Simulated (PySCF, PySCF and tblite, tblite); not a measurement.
# C₄H₈Se₂: a path driven as rotation about a bond, and NMR exchange

How fast is rotation about a bond in C₄H₈Se₂ (`C/C=C\[Se][Se]C`), and when do the exchanging lines merge?

Programs: PySCF 2.14.0 with density-fitted response routines of our own, and tblite 0.8.0. All values are computed, except where a source is named. Atoms count from 0 throughout.

## 1. The starting structure

14 atoms, charge 0, multiplicity 1; geometry from: force field or distance geometry start.

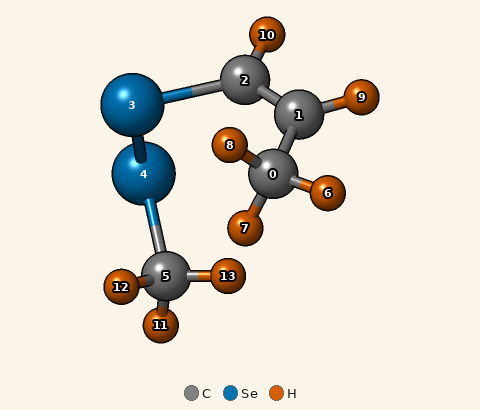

The starting geometry (carbon grey, selenium blue, hydrogen orange), atoms numbered.

## 2. GFN2-xTB relaxation, start minimum

Job settings and geometry (Å):

```
{"job": {"xc": "GFN2-xTB", "basis": "xTB", "kind": "relax"}, "charge": 0, "multiplicity": 1}
C     -1.458600     0.845500     0.727400
C     -1.658000    -0.154700    -0.376800
C     -0.964000    -1.316500    -0.415700
Se     0.381300    -1.785200     0.857300
Se     2.097900    -1.500600    -0.756300
C      2.328700     0.373700    -0.300000
H     -2.151300     1.709700     0.561300
H     -0.418300     1.229500     0.741100
H     -1.698200     0.385400     1.712200
H     -2.402600     0.039800    -1.126800
H     -1.201800    -2.025500    -1.209200
H      3.265800     0.746300    -0.758000
H      2.395100     0.490300     0.814200
H      1.483300     0.961800    -0.690700
```

The run is started by

```console
OMP_NUM_THREADS=1 python ens_run.py task.json out
```

This one command runs the whole study; its stages follow in the order run.

What it wrote:

```text
step      E/eV     max force
  0    -516.25864    1.901
  1    -516.35930    1.539
  2    -516.40611    0.511
  3    -516.42198    0.332
  4    -516.42991    0.243
  5    -516.43531    0.247
  6    -516.44060    0.253
  7    -516.44568    0.204
  8    -516.44953    0.133
  9    -516.45202    0.133
 10    -516.45405    0.126
 11    -516.45638    0.155
 12    -516.45914    0.175
 13    -516.46169    0.138
 14    -516.46339    0.095
 15    -516.46441    0.074
 16    -516.46529    0.081
 17    -516.46624    0.079
 18    -516.46707    0.074
 19    -516.46771    0.066
 20    -516.46831    0.077
 21    -516.46908    0.080
 22    -516.47008    0.083
 23    -516.47110    0.080
 24    -516.47195    0.079
 25    -516.47267    0.076
 26    -516.47335    0.073
 27    -516.47391    0.065
 28    -516.47430    0.048
 29    -516.47460    0.051
 30    -516.47494    0.059
 31    -516.47537    0.053
 32    -516.47583    0.056
 33    -516.47622    0.049
 34    -516.47658    0.053
 35    -516.47698    0.059
 36    -516.47746    0.068
 37    -516.47805    0.072
 38    -516.47883    0.078
 39    -516.47999    0.123
 40    -516.48172    0.140
 41    -516.48410    0.143
 42    -516.48687    0.202
 43    -516.48986    0.246
 44    -516.49335    0.221
 45    -516.49739    0.190
 46    -516.50147    0.175
 47    -516.50572    0.170
 48    -516.51087    0.242
 49    -516.50423    0.645
 50    -516.51888    0.491
 51    -516.52465    0.178
 52    -516.53193    0.165
 53    -516.53856    0.483
 54    -516.54543    0.202
 55    -516.55140    0.169
 56    -516.55902    0.209
 57    -516.56425    0.156
 58    -516.56848    0.154
 59    -516.56934    0.147
 60    -516.57052    0.080
 61    -516.57119    0.066
 62    -516.57207    0.085
 63    -516.57249    0.060
 64    -516.57292    0.050
 65    -516.57345    0.057
 66    -516.57393    0.054
 67    -516.57455    0.053
 68    -516.57516    0.053
 69    -516.57565    0.054
 70    -516.57605    0.059
 71    -516.57635    0.078
 72    -516.57675    0.050
 73    -516.57710    0.034
 74    -516.57734    0.032
 75    -516.57757    0.030
 76    -516.57775    0.027
 77    -516.57790    0.023
 78    -516.57800    0.020
 79    -516.57808    0.023
 80    -516.57817    0.030
 81    -516.57828    0.031
 82    -516.57845    0.040
 83    -516.57873    0.044
 84    -516.57920    0.046
 85    -516.57983    0.050
 86    -516.58065    0.063
 87    -516.58095    0.106
 88    -516.58220    0.068
 89    -516.58316    0.076
 90    -516.58445    0.097
 91    -516.58537    0.072
 92    -516.58592    0.052
 93    -516.58642    0.080
 94    -516.58684    0.046
 95    -516.58715    0.033
 96    -516.58747    0.030
 97    -516.58761    0.020
 98    -516.58770    0.020
 99    -516.58776    0.019
100    -516.58782    0.018
101    -516.58786    0.016
102    -516.58790    0.019
103    -516.58792    0.016
104    -516.58794    0.010
105    -516.58795    0.008
106    -516.58797    0.008
107    -516.58799    0.010
108    -516.58801    0.015
109    -516.58804    0.017
110    -516.58807    0.016
111    -516.58809    0.013
112    -516.58813    0.012
113    -516.58818    0.014
114    -516.58823    0.016
115    -516.58828    0.016
116    -516.58832    0.017
117    -516.58836    0.016
118    -516.58838    0.012
119    -516.58840    0.014
120    -516.58842    0.014
121    -516.58845    0.011
122    -516.58846    0.008
123    -516.58848    0.008
124    -516.58849    0.008
125    -516.58850    0.010
126    -516.58851    0.007
127    -516.58852    0.008
128    -516.58853    0.009
129    -516.58854    0.011
130    -516.58855    0.013
131    -516.58857    0.011
132    -516.58860    0.013
133    -516.58863    0.014
134    -516.58867    0.020
135    -516.58874    0.022
136    -516.58882    0.020
137    -516.58890    0.025
138    -516.58897    0.021
139    -516.58901    0.015
140    -516.58904    0.014
141    -516.58905    0.012
142    -516.58906    0.009
143    -516.58907    0.008
144    -516.58908    0.005
145    -516.58908    0.003
```

Gain 0.330 eV; displacement 1.15 Å root mean square.

## 3. Relaxed scan, rotation

Job settings and geometry (Å):

```
{"job": {"xc": "GFN2-xTB", "basis": "xTB", "coordinate": [["t", [2, 3, 4, 5], 1.0]], "kind": "drive"}, "charge": 0, "multiplicity": 1}
C     -2.476246     0.546262     1.084263
C     -1.941214    -0.040436    -0.174975
C     -0.740830    -0.575889    -0.329097
Se     0.597459    -0.723130     1.046719
Se     2.314430    -1.571041    -0.210391
C      3.163929     0.105587    -0.804054
H     -2.763810     1.585225     0.925533
H     -1.727926     0.499997     1.874838
H     -3.363460     0.001401     1.405688
H     -2.609553    -0.019754    -1.027649
H     -0.414505    -0.993197    -1.272093
H      4.029803    -0.168414    -1.399000
H      3.471781     0.678901     0.065913
H      2.459464     0.674014    -1.405735
```

What it wrote:

```text
point  coordinate     E/eV
  0    104.300     -516.57772
  1    119.200     -516.55014
  2    134.200     -516.51622
  3    149.300     -516.48687
  4    164.400     -516.46808
  5    179.500     -516.45888
  6    194.600     -516.45943
  7    209.700     -516.47132
  8    224.800     -516.49526
  9    239.800     -516.54820
 10    254.700     -516.57477
 11    269.500     -516.58587
```

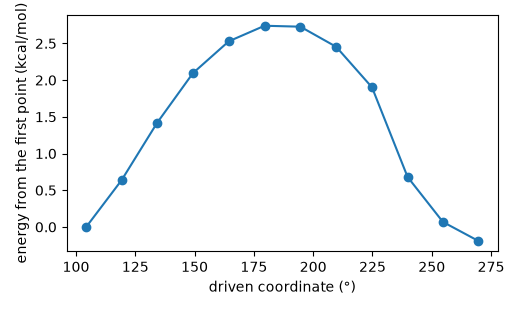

Energy along the scan.

## 4. Nudged elastic band, leg 1

The job, as its differences from that of step 3:

```diff
@@ -1,2 +1,2 @@
-{"job": {"xc": "GFN2-xTB", "basis": "xTB", "coordinate": [["t", [2, 3, 4, 5], 1.0]], "kind": "drive"}, "charge": 0, "multiplicity": 1}
+{"job": {"xc": "GFN2-xTB", "basis": "xTB", "kind": "neb"}, "charge": 0, "multiplicity": 1}
 C     -2.476246     0.546262     1.084263
```

What it wrote:

```text
image   E - E0 / eV
  0       0.0000
  1       0.0437
  2       0.1189
  3       0.1285
  4       0.0770
  5       0.0300
  6       0.0001
```

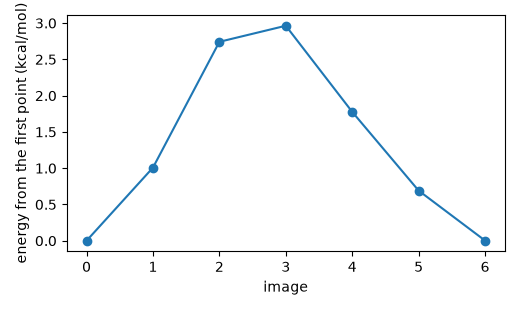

Energy along the band.

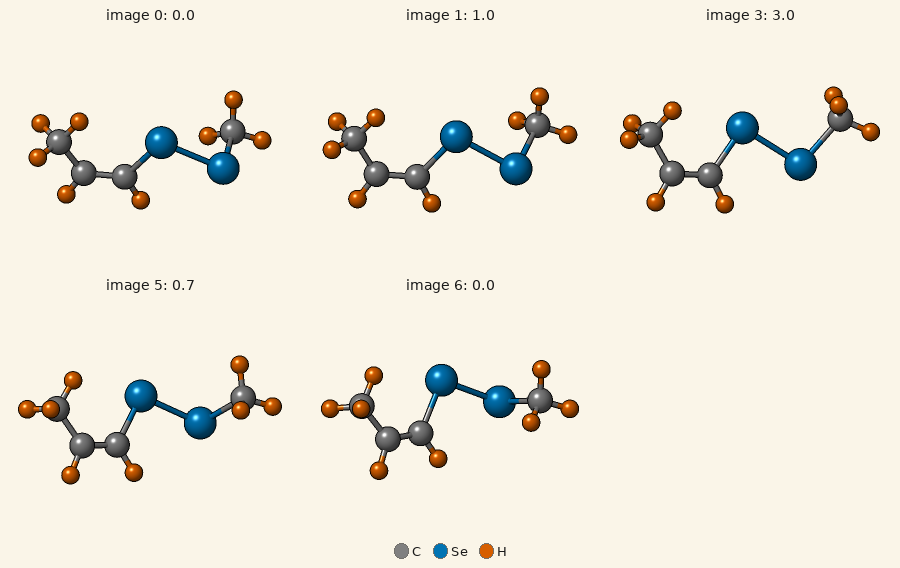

Images along the band, with energies in kcal/mol.

## 5. Saddle search, leg 1

Job settings and geometry (Å):

```
{"job": {"xc": "GFN2-xTB", "basis": "xTB", "kind": "saddle"}, "charge": 0, "multiplicity": 1}
C     -2.575354     0.564571     1.149676
C     -2.249715    -0.432475     0.090633
C     -1.055522    -0.578797    -0.464478
Se     0.462604     0.502498    -0.047714
Se     1.962689    -0.609744    -1.451138
C      3.610668     0.034164    -0.615731
H     -2.912401     1.497430     0.696089
H     -1.688014     0.782105     1.747478
H     -3.365287     0.198474     1.799858
H     -3.058479    -1.068466    -0.246409
H     -0.858333    -1.312361    -1.234029
H      4.429999    -0.512068    -1.074261
H      3.575915    -0.164030     0.453553
H      3.721229     1.098696    -0.803528
```

What it wrote:

```text
step      E/eV     max force
  0    -516.46058   0.0492
  1    -516.46317   0.1275
  2    -516.46217   0.0443
  3    -516.46394   0.0495
  4    -516.46506   0.1050
  5    -516.46451   0.0279
  6    -516.46514   0.0176
  7    -516.46587   0.0295
  8    -516.46684   0.0593
  9    -516.46637   0.0153
 10    -516.46683   0.0226
 11    -516.46739   0.0123
 12    -516.46801   0.0179
 13    -516.46870   0.0442
 14    -516.46832   0.0140
 15    -516.46874   0.0116
 16    -516.46915   0.0112
 17    -516.46974   0.0331
 18    -516.46937   0.0086
 19    -516.46972   0.0127
 20    -516.46999   0.0169
 21    -516.47024   0.0099
 22    -516.47048   0.0248
 23    -516.47060   0.0306
 24    -516.47065   0.0035
lowest wavenumbers (cm-1): -35.4 21.2 78.0 110.0 119.3 156.8
```

Point group Cs; 1 imaginary mode, 35i cm⁻¹, carried by C5, C2, Se4, C1. Steps downhill from it reached both ends.

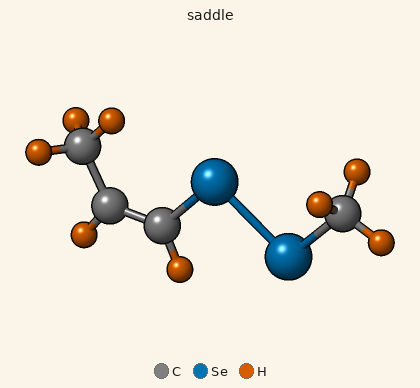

The saddle point.

## 6. Shieldings, start: PBE/pcSseg-1 in tetrahydrofuran

Job settings and geometry (Å):

```
{"job": {"kind": "nmr", "xc": "PBE", "basis": "pcSseg-1", "solvent": "tetrahydrofuran", "pop": false}, "charge": 0, "multiplicity": 1}
C     -2.476246     0.546262     1.084263
C     -1.941214    -0.040436    -0.174975
C     -0.740830    -0.575889    -0.329097
Se     0.597459    -0.723130     1.046719
Se     2.314430    -1.571041    -0.210391
C      3.163929     0.105587    -0.804054
H     -2.763810     1.585225     0.925533
H     -1.727926     0.499997     1.874838
H     -3.363460     0.001401     1.405688
H     -2.609553    -0.019754    -1.027649
H     -0.414505    -0.993197    -1.272093
H      4.029803    -0.168414    -1.399000
H      3.471781     0.678901     0.065913
H      2.459464     0.674014    -1.405735
```

What it wrote:

```text
coarse grid: 55160 points
cycle   1  E = -4958.7787968667  dE = -1.558e+00  |g| = 1.280e+00  |ddm| = 3.756e+00
cycle   2  E = -4958.6134836121  dE =  1.653e-01  |g| = 1.282e+00  |ddm| = 1.426e+00
cycle   3  E = -4958.8426150254  dE = -2.291e-01  |g| = 4.298e-01  |ddm| = 1.432e+00
cycle   4  E = -4958.8917314797  dE = -4.912e-02  |g| = 1.151e-01  |ddm| = 5.703e-01
cycle   5  E = -4958.8942794093  dE = -2.548e-03  |g| = 5.930e-02  |ddm| = 1.394e-01
cycle   6  E = -4958.8951657887  dE = -8.864e-04  |g| = 1.320e-02  |ddm| = 5.930e-02
cycle   7  E = -4958.8952074766  dE = -4.169e-05  |g| = 4.423e-03  |ddm| = 1.347e-02
cycle   8  E = -4958.8952121256  dE = -4.649e-06  |g| = 9.388e-04  |ddm| = 4.161e-03
final grid: 113960 points
cycle   9  E = -4958.8952056031  dE =  2.427e-07  |g| = 1.517e-03  |ddm| = 3.461e-03
cycle  10  E = -4958.8952045012  dE =  1.102e-06  |g| = 2.704e-03  |ddm| = 5.040e-03
cycle  11  E = -4958.8952060979  dE = -1.597e-06  |g| = 1.978e-04  |ddm| = 3.294e-03
cycle  12  E = -4958.8952061064  dE = -8.490e-09  |g| = 2.050e-05  |ddm| = 2.308e-04
cycle  13  E = -4958.8952061065  dE = -1.082e-10  |g| = 1.264e-05  |ddm| = 4.226e-05
converged SCF energy = -4958.8952061065

GIAO shielding tensors (ppm)
atom      isotropic    diamagn.    paramagn.     s11        s22        s33       span
  0 C      161.503     249.455     -87.952    147.483    159.512    177.513     30.029
  1 C       49.583     254.447    -204.864    -55.104     52.308    151.544    206.648
  2 C       33.894     257.347    -223.453    -40.024     70.451     71.256    111.280
  3 Se    1320.570    2998.276   -1677.707   1148.684   1187.679   1625.346    476.663
  4 Se    1399.484    2997.896   -1598.412   1070.744   1153.332   1974.374    903.630
  5 C      155.384     247.979     -92.595    121.416    158.126    186.610     65.194
  6 H       29.602      28.421       1.181     26.047     26.811     35.949      9.902
  7 H       29.946      31.526      -1.580     24.273     31.733     33.831      9.558
  8 H       29.596      26.883       2.714     25.985     26.804     36.001     10.016
  9 H       25.434      30.998      -5.564     22.923     24.548     28.830      5.907
 10 H       25.558      32.433      -6.875     21.791     24.199     30.684      8.893
 11 H       29.669      27.292       2.377     23.696     25.715     39.597     15.901
 12 H       29.091      29.139      -0.048     23.901     26.810     36.562     12.661
 13 H       28.945      30.709      -1.764     23.341     27.516     35.977     12.636
```

Run time: 19 s. Hardware: 1 thread of INTEL XEON PLATINUM 8581C at 2.10GHz, shared host; peak memory 0.85 GiB.

Key values: HOMO -5.23 eV, LUMO -1.95 eV; dipole 2.08 D.

## 7. Shieldings, saddle of leg 1: PBE/pcSseg-1 in tetrahydrofuran

Job settings and geometry (Å):

```
{"job": {"kind": "nmr", "xc": "PBE", "basis": "pcSseg-1", "solvent": "tetrahydrofuran", "pop": false}, "charge": 0, "multiplicity": 1}
C     -2.614315     0.595420     1.125312
C     -2.261831    -0.345722     0.026893
C     -1.040370    -0.565935    -0.436309
Se     0.547745     0.280152     0.205479
Se     1.990657    -0.813643    -1.274621
C      3.636399     0.018598    -0.629889
H     -3.302241     1.358825     0.762592
H     -1.717770     1.080664     1.511728
H     -3.107101     0.061532     1.937451
H     -3.087194    -0.886705    -0.419324
H     -0.845834    -1.264138    -1.239757
H      4.450325    -0.387041    -1.224469
H      3.778468    -0.227768     0.419677
H      3.573061     1.095761    -0.764763
```

What it wrote:

```text
coarse grid: 55160 points
cycle   1  E = -4958.7730629738  dE = -1.560e+00  |g| = 1.269e+00  |ddm| = 3.712e+00
cycle   2  E = -4958.6209442014  dE =  1.521e-01  |g| = 1.250e+00  |ddm| = 1.355e+00
cycle   3  E = -4958.8303907667  dE = -2.094e-01  |g| = 4.405e-01  |ddm| = 1.381e+00
cycle   4  E = -4958.8798346193  dE = -4.944e-02  |g| = 1.492e-01  |ddm| = 6.054e-01
cycle   5  E = -4958.8846242586  dE = -4.790e-03  |g| = 6.271e-02  |ddm| = 1.654e-01
cycle   6  E = -4958.8856399339  dE = -1.016e-03  |g| = 1.232e-02  |ddm| = 5.888e-02
cycle   7  E = -4958.8856740030  dE = -3.407e-05  |g| = 4.942e-03  |ddm| = 1.352e-02
cycle   8  E = -4958.8856794793  dE = -5.476e-06  |g| = 1.281e-03  |ddm| = 4.906e-03
final grid: 113960 points
cycle   9  E = -4958.8856716284  dE =  7.396e-07  |g| = 2.295e-03  |ddm| = 4.294e-03
cycle  10  E = -4958.8856684353  dE =  3.193e-06  |g| = 4.392e-03  |ddm| = 7.126e-03
cycle  11  E = -4958.8856727968  dE = -4.361e-06  |g| = 2.127e-04  |ddm| = 4.726e-03
cycle  12  E = -4958.8856728061  dE = -9.270e-09  |g| = 2.592e-05  |ddm| = 2.196e-04
cycle  13  E = -4958.8856728062  dE = -1.774e-10  |g| = 1.483e-05  |ddm| = 4.861e-05
converged SCF energy = -4958.8856728062

GIAO shielding tensors (ppm)
atom      isotropic    diamagn.    paramagn.     s11        s22        s33       span
  0 C      161.357     250.157     -88.800    147.542    160.168    176.362     28.819
  1 C       51.534     253.783    -202.249    -53.378     54.231    153.748    207.127
  2 C       51.630     257.909    -206.279    -32.783     74.374    113.299    146.082
  3 Se    1439.352    2999.358   -1560.006   1156.020   1189.247   1972.789    816.770
  4 Se    1457.193    2999.869   -1542.676   1089.524   1237.252   2044.803    955.279
  5 C      165.737     247.777     -82.040    146.179    165.479    185.554     39.375
  6 H       29.580      27.664       1.916     25.956     26.704     36.079     10.122
  7 H       29.999      32.246      -2.247     24.288     31.639     34.072      9.784
  8 H       29.579      27.629       1.950     25.954     26.704     36.079     10.125
  9 H       25.475      30.003      -4.528     22.878     24.542     29.005      6.127
 10 H       25.828      31.933      -6.104     20.257     24.770     32.458     12.201
 11 H       29.531      26.796       2.735     23.705     25.695     39.194     15.489
 12 H       29.106      29.434      -0.327     22.854     26.829     37.636     14.782
 13 H       29.104      29.418      -0.314     22.831     26.820     37.660     14.829
```

It took 26 s on 1 thread of INTEL XEON PLATINUM 8581C at 2.10GHz, shared host; peak memory 0.87 GiB.

Key values: HOMO -4.49 eV, LUMO -2.29 eV; dipole 0.67 D.

Orbitals, density, ELF and potential are computed afterwards from the orbital file.

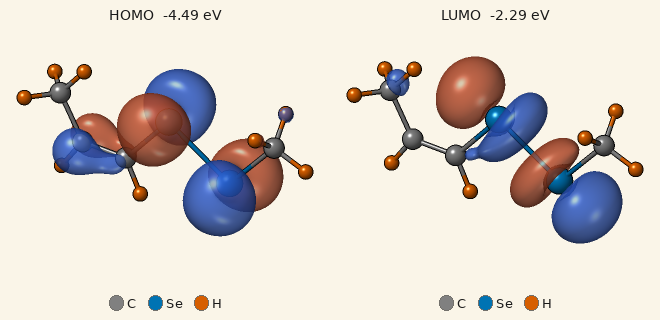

PBE/pcSseg-1 orbitals near the gap, drawn at the value that encloses 70 % of each; the two colours are the two signs.

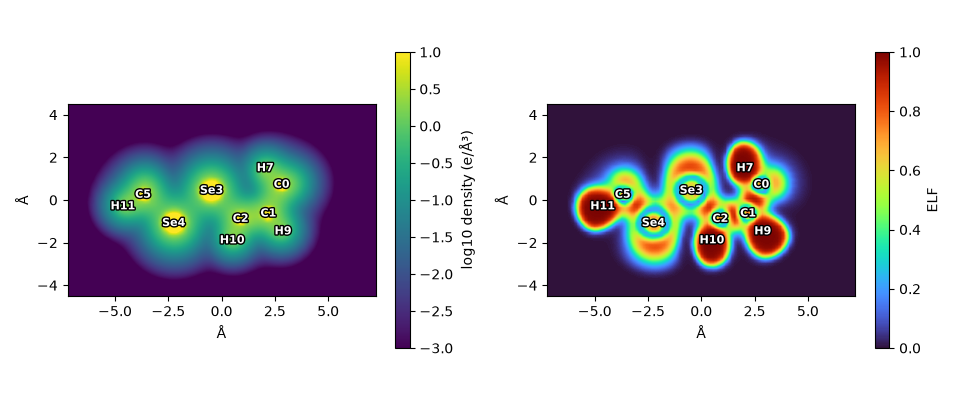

Density (left) and ELF (right) in a plane through or near 10 of the atoms.

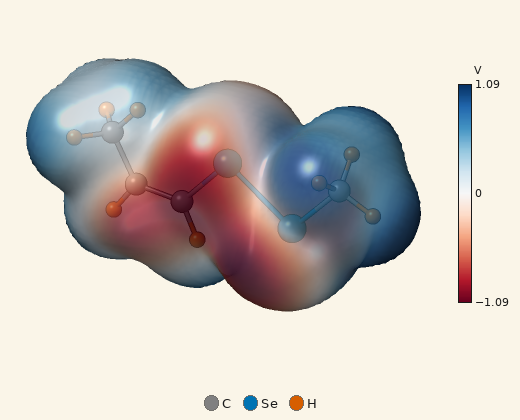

Electrostatic potential on the surface of density 0.002 e/bohr³; red is low, blue high. It runs from -1.07 V near Se4 to 1.09 V near H11.

## 8. The path in numbers

Job settings and geometry (Å):

```
{"job": {"smiles": "C/C=C\\[Se][Se]C", "charge": 0, "mult": 1, "motion": "rotation", "what": "dichalcogenide", "atoms": [3, 4], "drives": [{"terms": [["t", [2, 3, 4, 5], 1.0]], "by": 180, "n": 12}], "study": "path", "level": {"kind": "nmr", "xc": "PBE", "basis": "pcSseg-1", "solvent": "tetrahydrofuran"}, "fields": [300, 360, 500], "first": 2, "seed": 340, "kind": "path"}, "charge": 0, "multiplicity": 1}
C     -2.476246     0.546262     1.084263
C     -1.941214    -0.040436    -0.174975
C     -0.740830    -0.575889    -0.329097
Se     0.597459    -0.723130     1.046719
Se     2.314430    -1.571041    -0.210391
C      3.163929     0.105587    -0.804054
H     -2.763810     1.585225     0.925533
H     -1.727926     0.499997     1.874838
H     -3.363460     0.001401     1.405688
H     -2.609553    -0.019754    -1.027649
H     -0.414505    -0.993197    -1.272093
H      4.029803    -0.168414    -1.399000
H      3.471781     0.678901     0.065913
H      2.459464     0.674014    -1.405735
```

What it wrote:

```text
stationary points (kcal/mol above the start)
  n  kind          group   xTB      DFT    lowest mode
  0  minimum      C1       0.00     0.00      15.4
  1  saddle       Cs       2.73     6.09     -35.4
  2  minimum      C1       0.00     0.00      16.1

GFN2-xTB energies: T/K, barrier G, reaction G (kcal/mol), k forward, k back (1/s)
 150.00     2.89     0.01    1.9e+08   1.96e+08
 200.00     3.02     0.01   2.09e+09   2.15e+09
 250.00     3.16     0.01   8.96e+09   9.22e+09
 298.15     3.31     0.02   2.32e+10   2.38e+10
 350.00     3.49     0.02   4.85e+10   4.98e+10
 400.00     3.66     0.02   8.29e+10   8.52e+10
 500.00     4.04     0.03   1.78e+11   1.83e+11

PBE/pcSseg-1 + D3(BJ), IEF-PCM tetrahydrofuran energies: T/K, barrier G, reaction G (kcal/mol), k forward, k back (1/s)
 150.00     6.25     0.01   2.46e+03   2.51e+03
 200.00     6.38     0.01    4.5e+05   4.61e+05
 250.00     6.52     0.01   1.04e+07   1.07e+07
 298.15     6.67     0.01   8.03e+07   8.23e+07
 350.00     6.84     0.02   3.89e+08   3.99e+08
 400.00     7.02     0.02   1.22e+09   1.25e+09
 500.00     7.40     0.02   6.07e+09   6.22e+09
```

Barriers by level (kcal/mol; entropies in cal/(mol K)). Zero-point and thermal terms come from xTB in every row. ΔG‡ leaves symmetry out; the rate counts one path; effective ΔG‡, where given, is the barrier that would give that rate by Eyring's equation alone:

```csv
level,ΔE‡,with zero-point,ΔH‡,ΔS‡,ΔG‡ (298 K),ΔE of reaction,k at 298 K (1/s),effective ΔG‡
GFN2-xTB,2.73,2.66,2.14,-3.9,3.31,0.00,2.3e+10,3.31
"PBE/pcSseg-1 + D3(BJ), IEF-PCM tetrahydrofuran",6.09,6.02,5.49,-3.9,6.67,0.00,8e+07,6.67
```

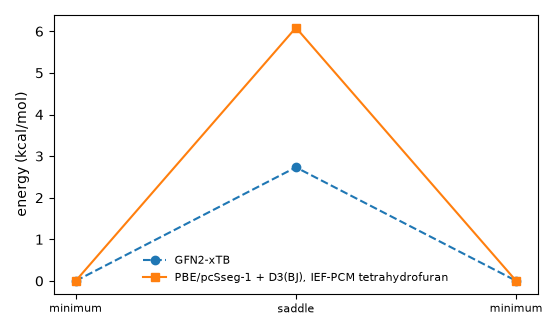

The xTB stationary points, at both levels.

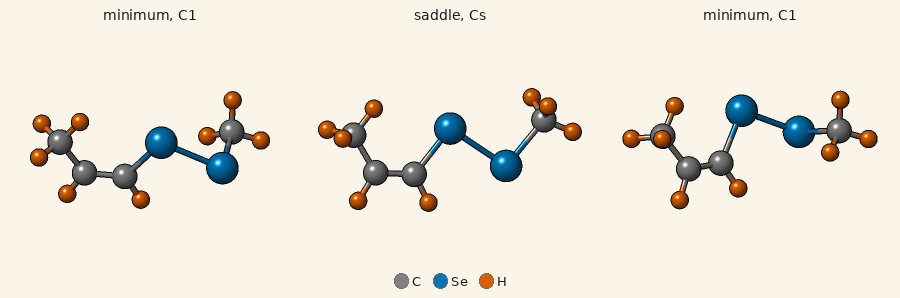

The stationary points in order.

## 9. Outcome

```
                                                quantity                              value
barrier (PBE/pcSseg-1 + D3(BJ), IEF-PCM tetrahydrofuran)   ΔE‡ 6.1, ΔG‡(298 K) 6.7 kcal/mol
                                      barrier (GFN2-xTB)                   ΔE‡ 2.7 kcal/mol
                                           rate at 298 K                          8e+07 s⁻¹
                                         end of the path  the start, renumbered or mirrored
```

What this shows: DFT puts the top 6.1 kcal/mol above the start (xTB: 2.7); the rate from the DFT barrier is 8e+07 s⁻¹ at 298 K. An error of 1.4 kcal/mol changes that rate tenfold. No two sites that the motion interchanges differ enough in shielding to show exchange.

Hardware used for the timed runs behind this: one thread of Intel Xeon Platinum 8581C. The machines were shared with other jobs.
